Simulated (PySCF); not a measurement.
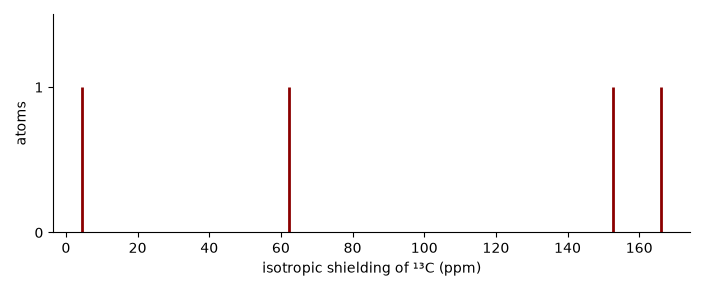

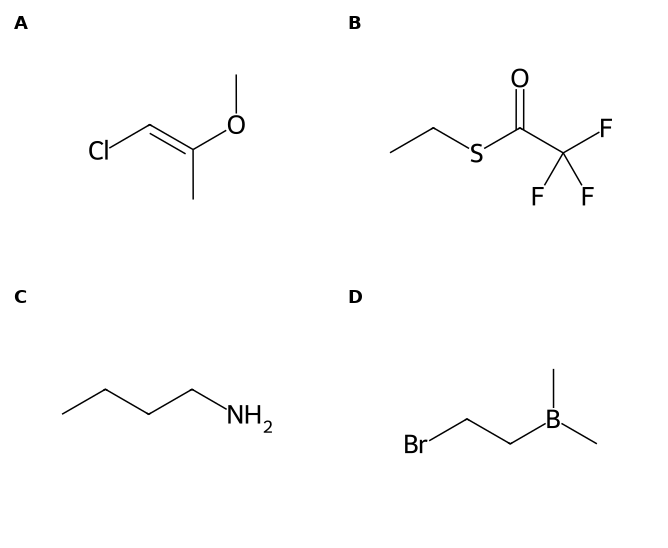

The sticks are computed shieldings of one of the molecules, for one fixed geometry (PBE0-D3(BJ)/def2-SVP) with near-equal lines merged to their mean. Low shielding means a high chemical shift. Method: GIAO KT2/pcSseg-1 NMR shielding, non-relativistic, gas phase (PySCF 2.14.0).

> Which molecule gives this pattern?

B, `CCSC(=O)C(F)(F)F`. Its 4 C atoms give lines at 4.5, 62.3, 152.6, 166.1 ppm.

Cost: 4 timed runs behind this (KT2/pcSseg-1 NMR shielding; inputs of 13 to 16 atoms) needed 19 to 31 s of wall time each, on one thread (processor not recorded).
